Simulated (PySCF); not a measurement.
# C4H14N2Si: NMR shifts and electronic excitations in gas and solvents

Aim: compute the NMR shifts and electronic excitations of C4H14N2Si (`CN(C)[SiH2]N(C)C`), and see what a dielectric continuum does where one was used.

The runs use PySCF 2.14.0, with density-fitted response routines of our own; the level of theory stands in each step. All values are computed, except where a source is named. Atoms count from 0, in the outputs and in this text.

## (1) The starting structure

21 atoms, charge 0, multiplicity 1; geometry from: GFN2-xTB.

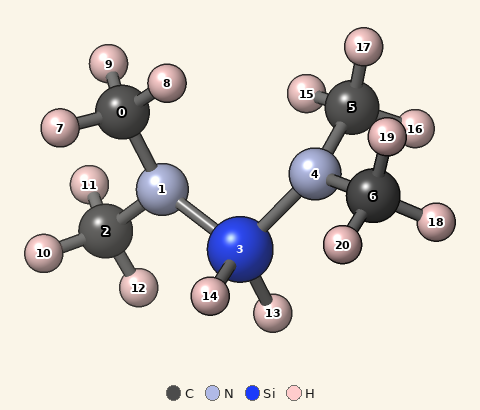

As it starts; carbon dark grey, nitrogen light blue, silicon blue, hydrogen pink, atoms numbered; sticks join atoms by distance.

## (2) Geometry optimisation at PBE0-D3(BJ)/def2-SVP

Job settings and geometry (Å):

```
{"job": {"xc": "PBE0", "basis": "def2-SVP", "d3": "d3bj", "grid": 1, "kind": "geom"}, "charge": 0, "multiplicity": 1}
C     -1.340047     0.772134     1.323838
N     -1.368972     0.107726     0.044230
C     -2.707778    -0.030160    -0.461424
Si    -0.135064    -0.997746    -0.417744
N      1.354457    -0.206054    -0.083007
C      1.595881     1.146794    -0.520045
C      2.574614    -0.955159     0.048377
H     -1.927435     0.228419     2.074794
H     -0.314332     0.846112     1.672394
H     -1.760420     1.779223     1.231674
H     -3.335348    -0.635220     0.205747
H     -3.173180     0.955314    -0.560282
H     -2.685949    -0.507111    -1.436737
H     -0.422923    -1.289270    -1.831187
H     -0.052204    -2.254882     0.342486
H      0.650545     1.672133    -0.618504
H      2.114391     1.171148    -1.487085
H      2.221626     1.669590     0.210977
H      3.109021    -1.033981    -0.907357
H      3.239115    -0.464010     0.765934
H      2.355082    -1.958058     0.402448
```

What it wrote:

```text
step   0  E = -559.14545486  max force = 0.010818
step   1  E = -559.14973670  max force = 0.004128
step   2  E = -559.14998698  max force = 0.002047
step   3  E = -559.15011289  max force = 0.003800
step   4  E = -559.15023968  max force = 0.001965
step   5  E = -559.15030647  max force = 0.001464
step   6  E = -559.15035358  max force = 0.001016
step   7  E = -559.15038685  max force = 0.000465
step   8  E = -559.15041660  max force = 0.000361
step   9  E = -559.15042896  max force = 0.000444
optimisation converged
```

It took 6.4 min on 1 thread, shared host.

Along the way:

```csv
step,energy from step 0 (eV),largest force component (eV/Å)
0,0.0000,0.5563
1,-0.1165,0.2123
2,-0.1233,0.1053
3,-0.1268,0.1954
4,-0.1302,0.1010
5,-0.1320,0.0753
6,-0.1333,0.0522
7,-0.1342,0.0239
8,-0.1350,0.0186
9,-0.1354,0.0228
```

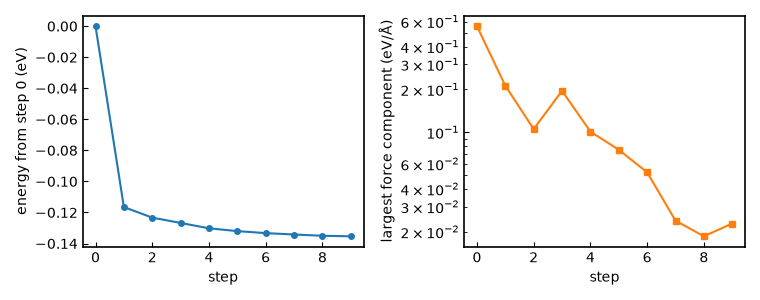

Energy and largest force along the relaxation.

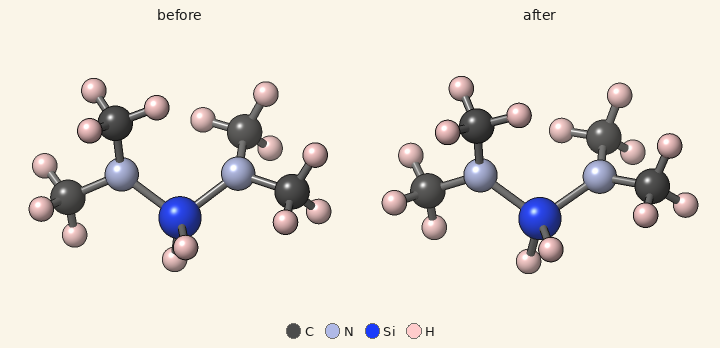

Before and after, at one scale.

Close pairs (by a distance rule), those that changed most:

```csv
bond,before (Å),after (Å),change (Å)
Si3–H14,1.471,1.500,+0.029
Si3–H13,1.472,1.500,+0.029
C0–H8,1.086,1.100,+0.015
C5–H15,1.086,1.100,+0.014
C2–H12,1.086,1.100,+0.014
C6–H20,1.086,1.100,+0.014
Si3–N4,1.720,1.733,+0.013
C2–H11,1.094,1.107,+0.013
```

The next job starts from the end point, and lists it.

```csv
at the end point,value
point group (found at 0.08 Å tolerance),C2
"rotational constants (GHz, main isotopes)","3.681, 1.245, 1.179"
dipole moment (D),0.82
```

## (3) NMR shieldings: PBE0/pcSseg-1 in dimethylsulfoxide

Job settings and geometry (Å):

```
{"job": {"kind": "nmr", "xc": "PBE0", "basis": "pcSseg-1", "solvent": "dimethylsulfoxide", "pop": true}, "charge": 0, "multiplicity": 1}
C     -1.302193     0.803393     1.347870
N     -1.393994     0.220294     0.034155
C     -2.689031     0.336178    -0.580910
Si    -0.136102    -0.811718    -0.561049
N      1.381883     0.004162    -0.383046
C      1.558365     1.341060    -0.889345
C      2.600632    -0.656172     0.000675
H     -1.973518     0.312805     2.081364
H     -0.271083     0.725033     1.724341
H     -1.566847     1.877841     1.329607
H     -3.482707    -0.190352    -0.013329
H     -2.998977     1.395700    -0.663524
H     -2.672117    -0.086143    -1.596529
H     -0.566188    -1.121563    -1.964767
H      0.067731    -2.105048     0.171911
H      0.579487     1.794878    -1.105807
H      2.162998     1.370170    -1.818290
H      2.066080     1.987222    -0.148056
H      3.300302    -0.792487    -0.848514
H      3.141011    -0.079267     0.775747
H      2.385098    -1.651775     0.415930
```

Method: GIAO PBE0/pcSseg-1 NMR shielding, non-relativistic, IEF-PCM dimethylsulfoxide.

What it wrote:

```text
coarse grid: 16776 points
cycle   1  E = -559.2964001136  dE =  4.596e-01  |g| = 4.122e-01  |ddm| = 3.853e+00
cycle   2  E = -559.2737736520  dE =  2.263e-02  |g| = 5.295e-01  |ddm| = 9.692e-01
cycle   3  E = -559.3380899204  dE = -6.432e-02  |g| = 6.297e-02  |ddm| = 5.766e-01
cycle   4  E = -559.3387417800  dE = -6.519e-04  |g| = 2.456e-02  |ddm| = 5.510e-02
cycle   5  E = -559.3388691430  dE = -1.274e-04  |g| = 4.549e-03  |ddm| = 1.755e-02
cycle   6  E = -559.3388734453  dE = -4.302e-06  |g| = 5.908e-04  |ddm| = 4.159e-03
final grid: 153952 points
cycle   7  E = -559.3768170394  dE = -3.507e-05  |g| = 9.491e-03  |ddm| = 2.739e-02
cycle   8  E = -559.3768053474  dE =  1.169e-05  |g| = 1.188e-02  |ddm| = 1.948e-02
cycle   9  E = -559.3768393755  dE = -3.403e-05  |g| = 1.257e-03  |ddm| = 1.121e-02
cycle  10  E = -559.3768396836  dE = -3.082e-07  |g| = 1.743e-04  |ddm| = 9.479e-04
cycle  11  E = -559.3768396897  dE = -6.017e-09  |g| = 3.893e-05  |ddm| = 1.820e-04
cycle  12  E = -559.3768396900  dE = -3.276e-10  |g| = 9.488e-06  |ddm| = 6.587e-05
converged SCF energy = -559.3768396900

GIAO shielding tensors (ppm)
atom      isotropic    diamagn.    paramagn.     s11        s22        s33       span
  0 C      148.582     246.476     -97.894    122.830    137.909    185.008     62.178
  1 N      239.030     330.385     -91.355    205.971    244.415    266.704     60.733
  2 C      145.786     241.646     -95.860    121.718    130.646    184.995     63.277
  3 Si     373.162     883.980    -510.818    334.182    362.036    423.268     89.087
  4 N      239.123     330.339     -91.216    205.996    244.530    266.842     60.846
  5 C      148.623     245.493     -96.870    122.876    137.973    185.018     62.142
  6 C      145.843     242.295     -96.452    121.756    130.779    184.995     63.239
  7 H       28.962      29.774      -0.811     24.495     26.088     36.304     11.809
  8 H       28.443      32.513      -4.071     23.206     29.119     33.002      9.796
  9 H       29.057      30.453      -1.395     24.986     26.523     35.663     10.676
 10 H       28.865      27.531       1.333     24.023     26.326     36.245     12.221
 11 H       28.821      28.226       0.596     24.072     26.566     35.826     11.754
 12 H       28.326      29.239      -0.913     23.808     26.890     34.281     10.473
 13 H       26.676      32.433      -5.758     22.958     25.664     31.405      8.447
 14 H       26.675      32.612      -5.937     22.960     25.663     31.401      8.441
 15 H       28.441      31.868      -3.427     23.200     29.136     32.986      9.786
 16 H       28.967      29.014      -0.048     24.499     26.093     36.308     11.809
 17 H       29.057      30.156      -1.099     24.986     26.517     35.668     10.682
 18 H       28.870      27.592       1.278     24.034     26.330     36.246     12.211
 19 H       28.818      28.741       0.077     24.054     26.562     35.837     11.782
 20 H       28.326      29.671      -1.345     23.806     26.895     34.277     10.471
```

It took 1.7 min on 1 thread, shared host.

Shifts follow as δ = σ(reference) − σ, with reference shieldings (ppm) from runs at the same level and on the same kind of geometry: ¹H TMS 31.24, ¹³C TMS 185.5, ²⁹Si TMS 351.8, ¹⁵N NH3 268.5. The references are single molecules in the same continuum, so shifts against H2O, NH3, PH3, H3PO4 or CFCl3 are not on the usual liquid scales and can be off by tens of ppm. Atoms listed in one row are averaged.

```csv
atoms,environment,σ (ppm),δ (ppm)
"C0, C2, C5, C6",methyl carbon bonded to N,147.2,38.3
"H13, H14",hydrogen on a silicon bonded to 2 N,26.68,4.56
"H7, H8, H9, H10, H11 and 7 more",hydrogen on a methyl carbon bonded to N,28.75,2.49
"N1, N4","nitrogen bonded to 2 C, Si",239.1,29.5
Si3,"silicon bonded to 2 N, 2 H",373.2,-21.4
```

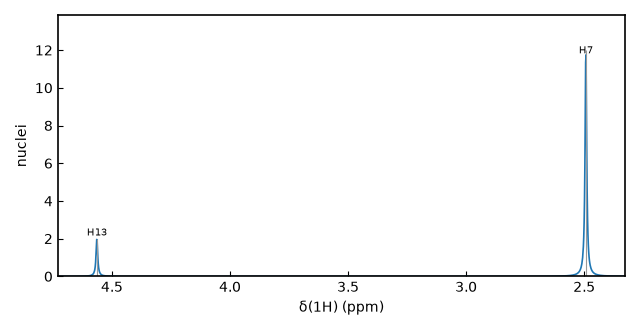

¹H lines at the computed shifts, without couplings. Lines are broadened to a width of 0.01 ppm (Lorentzian).

Charges from the same density, by scheme (e):

```csv
atoms,Mulliken,IAO,Hirshfeld,ESP fit
"C0, C2, C5, C6",-0.08,-0.29,-0.07,-0.31
"N1, N4",-0.81,-0.51,-0.17,-0.08
Si3,0.91,0.96,0.37,0.40
```

ESP fit charges:

C0 -0.31; N1 -0.08; C2 -0.30; Si3 0.40; N4 -0.09; C5 -0.32; C6 -0.30; H7 0.10; H8 0.10; H9 0.11; H10 0.10; H11 0.10; H12 0.11; H13 -0.13; H14 -0.13; H15 0.09; H16 0.11; H17 0.12; H18 0.10; H19 0.10; H20 0.11

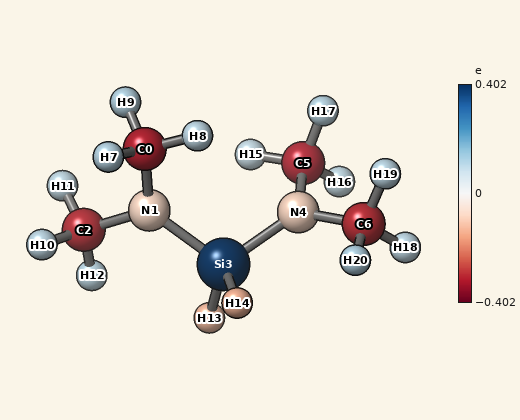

ESP fit charges, as colours on the atoms.

Mayer bond orders: C0–N1 0.95, N1–C2 0.96, N1–Si3 0.97, Si3–N4 0.97, N4–C5 0.95, N4–C6 0.96.

## (4) Nuclear shieldings: PBE0/pcSseg-1 in water

Same as in step 3 but for these lines:

```diff
@@ -1,2 +1,2 @@
-{"job": {"kind": "nmr", "xc": "PBE0", "basis": "pcSseg-1", "solvent": "dimethylsulfoxide", "pop": true}, "charge": 0, "multiplicity": 1}
+{"job": {"kind": "nmr", "xc": "PBE0", "basis": "pcSseg-1", "solvent": "water", "pop": false}, "charge": 0, "multiplicity": 1}
 C     -1.302193     0.803393     1.347870
```

Method: GIAO PBE0/pcSseg-1 NMR shielding, non-relativistic, IEF-PCM water.

What it wrote:

```text
coarse grid: 16776 points
cycle   1  E = -559.2964567111  dE =  4.595e-01  |g| = 4.121e-01  |ddm| = 3.853e+00
cycle   2  E = -559.2739211476  dE =  2.254e-02  |g| = 5.291e-01  |ddm| = 9.682e-01
cycle   3  E = -559.3381202934  dE = -6.420e-02  |g| = 6.292e-02  |ddm| = 5.757e-01
cycle   4  E = -559.3387711638  dE = -6.509e-04  |g| = 2.455e-02  |ddm| = 5.508e-02
cycle   5  E = -559.3388984312  dE = -1.273e-04  |g| = 4.543e-03  |ddm| = 1.754e-02
cycle   6  E = -559.3389027250  dE = -4.294e-06  |g| = 5.896e-04  |ddm| = 4.167e-03
final grid: 153952 points
cycle   7  E = -559.3768461371  dE = -3.508e-05  |g| = 9.489e-03  |ddm| = 2.739e-02
cycle   8  E = -559.3768344824  dE =  1.165e-05  |g| = 1.187e-02  |ddm| = 1.947e-02
cycle   9  E = -559.3768684667  dE = -3.398e-05  |g| = 1.256e-03  |ddm| = 1.120e-02
cycle  10  E = -559.3768687742  dE = -3.075e-07  |g| = 1.743e-04  |ddm| = 9.467e-04
cycle  11  E = -559.3768687802  dE = -6.020e-09  |g| = 3.903e-05  |ddm| = 1.826e-04
cycle  12  E = -559.3768687805  dE = -3.315e-10  |g| = 9.472e-06  |ddm| = 6.623e-05
converged SCF energy = -559.3768687805

GIAO shielding tensors (ppm)
atom      isotropic    diamagn.    paramagn.     s11        s22        s33       span
  0 C      148.590     246.481     -97.891    122.839    137.913    185.018     62.178
  1 N      239.035     330.385     -91.350    205.970    244.418    266.717     60.747
  2 C      145.795     241.650     -95.855    121.728    130.653    185.004     63.277
  3 Si     373.175     883.980    -510.805    334.169    362.053    423.304     89.135
  4 N      239.129     330.340     -91.211    205.996    244.534    266.856     60.860
  5 C      148.630     245.498     -96.868    122.885    137.978    185.028     62.142
  6 C      145.852     242.299     -96.447    121.766    130.786    185.005     63.238
  7 H       28.961      29.773      -0.812     24.494     26.087     36.304     11.810
  8 H       28.444      32.514      -4.071     23.207     29.120     33.004      9.797
  9 H       29.056      30.451      -1.396     24.985     26.520     35.662     10.677
 10 H       28.864      27.530       1.334     24.022     26.325     36.244     12.222
 11 H       28.820      28.224       0.596     24.071     26.564     35.825     11.754
 12 H       28.326      29.238      -0.912     23.807     26.889     34.282     10.474
 13 H       26.677      32.436      -5.759     22.959     25.665     31.406      8.447
 14 H       26.676      32.614      -5.939     22.961     25.664     31.402      8.441
 15 H       28.442      31.868      -3.427     23.201     29.137     32.988      9.787
 16 H       28.966      29.014      -0.048     24.498     26.091     36.308     11.809
 17 H       29.055      30.155      -1.100     24.985     26.514     35.667     10.682
 18 H       28.869      27.591       1.278     24.034     26.328     36.245     12.212
 19 H       28.816      28.739       0.077     24.053     26.560     35.836     11.783
 20 H       28.325      29.670      -1.345     23.805     26.894     34.278     10.473
```

It took 100 s on 1 thread, shared host.

Key values: δ C0 38.3, N1 29.5, Si3 -21.4, H13 4.56, H7 2.49 ppm (means over like atoms).

(Continued in part 2 of 2.)
